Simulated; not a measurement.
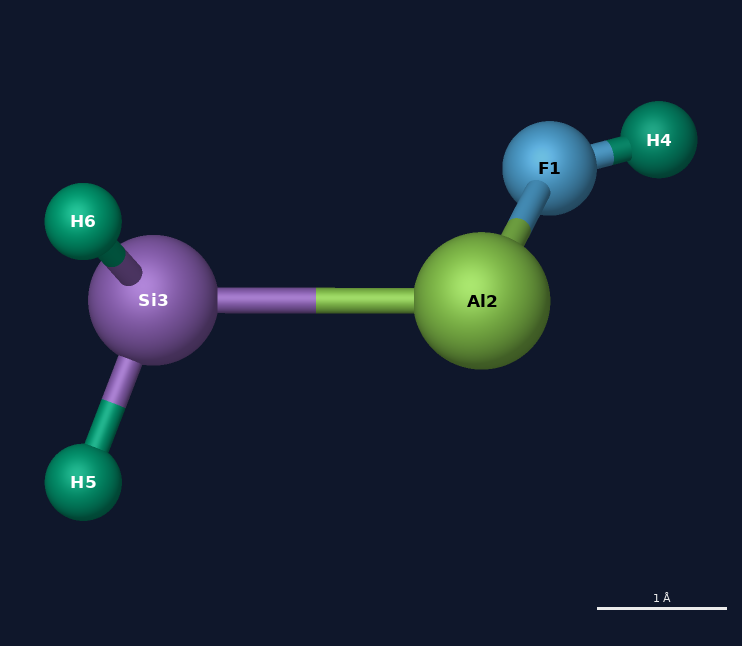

Charge +1, singlet. The geometry was computed by an optimisation with PBE-D4/def2-SVP. No frequency run is at hand to confirm it as a minimum.

Give these bond angles: Al2–F1–H4, F1–Al2–Si3, Al2–Si3–H5, H5–Si3–H6.

| angle | degrees |
| --- | --- |
| Al2–F1–H4 | 131.8 |
| F1–Al2–Si3 | 104.6 |
| Al2–Si3–H5 | 110.9 |
| H5–Si3–H6 | 102.5 |

Time and hardware: the run behind this (6 atoms in its input) needed 14 s (wall time) on 2 threads of Arm Neoverse V1. The host was shared with other jobs. The program was a development build.
